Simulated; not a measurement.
**C$_{2}$H$_{3}$ClSi: a changed input and its effect**

System: C$_{2}$H$_{3}$ClSi, SMILES Cl[SiH]1C=C1.
Method of the first run: RKS PBE0-D4/def2-TZVPP.

The geometry comes from this level: PBE0-D4/def2-TZVP. Text and figures count atoms from 1; the logs count them from 0 in places.

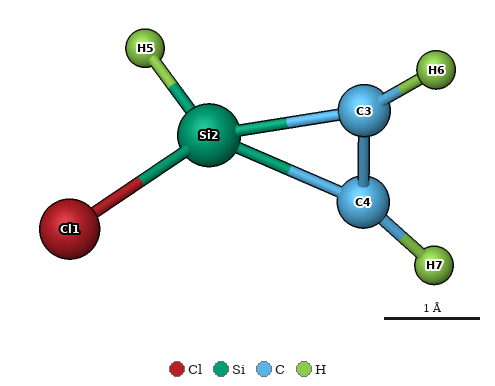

Figure 1. The input geometry (ball-and-stick view, seen at a tilt; atoms are numbered from 1 in the order of the input). Bond lengths as drawn: Cl–Si 2.05 Å, C–C 1.34 Å, C–H 1.08 Å, C–Si 1.79 Å and H–Si 1.47 Å.

### The input, the first run
```yaml
crystal:
  periodic: [false, false, false]
  atoms:
    - {symbol: Cl, position_ang: [-1.896371, -1.706970, -0.476694]}
    - {symbol: Si, position_ang: [-0.707202, -0.039462, -0.509209]}
    - {symbol: C, position_ang: [0.293168, 0.445452, 0.890516]}
    - {symbol: C, position_ang: [1.029379, -0.098654, -0.089816]}
    - {symbol: H, position_ang: [-1.304012, 0.897185, -1.477233]}
    - {symbol: H, position_ang: [0.505114, 0.833172, 1.879735]}
    - {symbol: H, position_ang: [2.079945, -0.330732, -0.217299]}
basis:
  gaussian: {orbitals: def2-TZVPP}
hamiltonian: {xc: pbe0, dispersion: d4}
output: {orbitals: {seedname: orbitals}}
```

Launched with:
```bash
dft run in.yaml --threads 2 --pin off --events-out ev --progress --plain --max-ram 4352MiB
```

Hardware: 2 threads of AMD EPYC, 23 GiB of memory available, shared host.

### Output (the first run)
```
Functional definition: PBE0
  parameter a = 0.25
  parameter kappa = 0.804
  parameter beta = 0.06672455060314922
  exchange = (1 - a)*pbe_x(kappa = kappa, mu = beta*pi^2/3) + a*exact_x
  correlation = pbe_c(beta = beta)
1153 factors; their error is unknown
mean field evaluation 1: about -22507.2674 eV, gradient 5.2e1 eV
mean field evaluation 2: about -22499.6595 eV, gradient 7.1e1 eV
mean field evaluation 4: about -22513.8816 eV, gradient 3.1e0 eV
mean field evaluation 8: about -22513.9007 eV, gradient 3.3e-2 eV
mean field evaluation 16: about -22513.9514 eV, gradient 7.6e-5 eV
mean field -22513.95138100 eV, -827.3724527476 hartree, gradient 7.6e-5 eV, S^2 0.000000; 0 other end points of the search recorded, 0 dependent functions left out
reference -22513.95141010 eV, -827.3724538170 hartree; 23, 23 occupied and 165, 165 virtual orbitals, 1153 factors
Total energy: -22514.08952290 eV, -827.3775293685 hartree
```

The input of the second run differs as follows (lines with − go, lines with + come):
```diff
-    - {symbol: Cl, position_ang: [-1.896371, -1.706970, -0.476694]}
-    - {symbol: Si, position_ang: [-0.707202, -0.039462, -0.509209]}
-    - {symbol: C, position_ang: [0.293168, 0.445452, 0.890516]}
-    - {symbol: C, position_ang: [1.029379, -0.098654, -0.089816]}
-    - {symbol: H, position_ang: [-1.304012, 0.897185, -1.477233]}
-    - {symbol: H, position_ang: [0.505114, 0.833172, 1.879735]}
-    - {symbol: H, position_ang: [2.079945, -0.330732, -0.217299]}
+    - {symbol: Cl, position_ang: [-1.895553, -1.708084, -0.475478]}
+    - {symbol: Si, position_ang: [-0.707364, -0.039843, -0.509097]}
+    - {symbol: C, position_ang: [0.293109, 0.445770, 0.890278]}
+    - {symbol: C, position_ang: [1.029293, -0.098327, -0.090029]}
+    - {symbol: H, position_ang: [-1.304493, 0.896514, -1.477228]}
+    - {symbol: H, position_ang: [0.505100, 0.833938, 1.879291]}
+    - {symbol: H, position_ang: [2.079910, -0.329968, -0.217736]}
```

How does the second run compare with the first run?

The energy is the same within 0.01 kcal/mol.

### Output (the second run)
```
Functional definition: PBE0
  parameter a = 0.25
  parameter kappa = 0.804
  parameter beta = 0.06672455060314922
  exchange = (1 - a)*pbe_x(kappa = kappa, mu = beta*pi^2/3) + a*exact_x
  correlation = pbe_c(beta = beta)
1153 factors; their error is unknown
mean field evaluation 1: about -22507.2623 eV, gradient 5.2e1 eV
mean field evaluation 2: about -22499.6450 eV, gradient 7.1e1 eV
mean field evaluation 4: about -22513.8812 eV, gradient 3.1e0 eV
mean field evaluation 8: about -22513.9007 eV, gradient 3.3e-2 eV
mean field evaluation 16: about -22513.9514 eV, gradient 9.0e-5 eV
mean field -22513.95137941 eV, -827.3724526890 hartree, gradient 1.7e-5 eV, S^2 0.000000; 0 other end points of the search recorded, 0 dependent functions left out
reference -22513.95140851 eV, -827.3724537585 hartree; 23, 23 occupied and 165, 165 virtual orbitals, 1153 factors
Total energy: -22514.08952542 eV, -827.3775294613 hartree
```

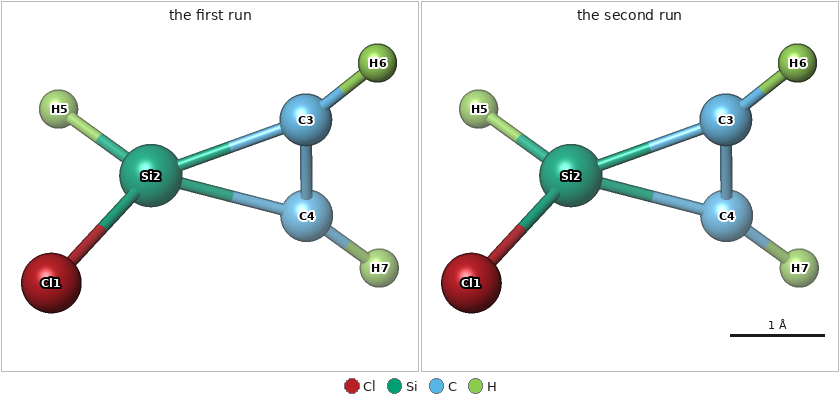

Figure 2. The two input geometries at one scale (ball-and-stick view, seen at a tilt). The atoms keep their places after the best rigid fit (all moves are under 0.005 Å).

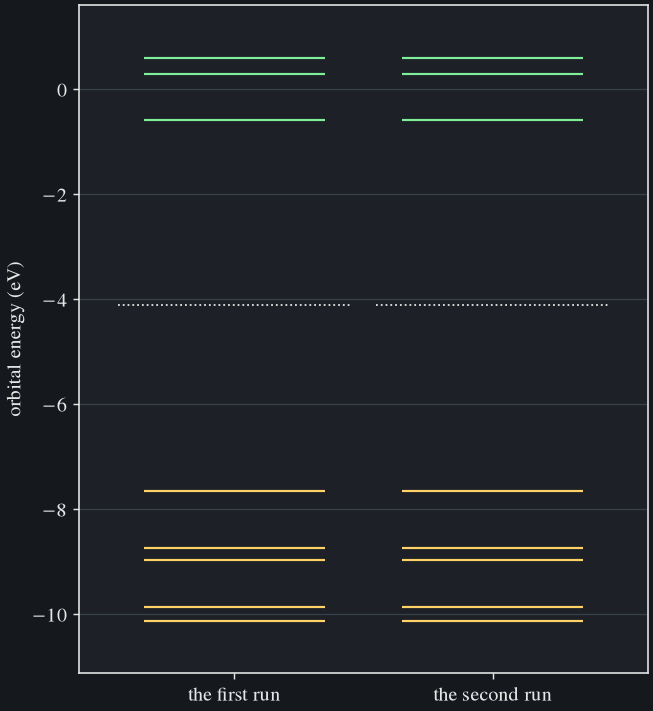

Figure 3. The five highest filled and three lowest empty orbital energies of the two runs; the dotted lines part filled from empty levels. The HOMO–LUMO gap is 7.07 eV in the first run and 7.07 eV in the second run.

### The two runs side by side

| quantity | the first run | the second run |
| --- | --- | --- |
| outcome | converged | converged |
| total energy (hartree) | −827.377529 | −827.377529 |
| HOMO (eV) | −7.66 | −7.66 |
| LUMO (eV) | −0.58 | −0.58 |
| basis functions | 188 | 188 |
| wall time (shared host) | 2.3 s | 2.3 s |
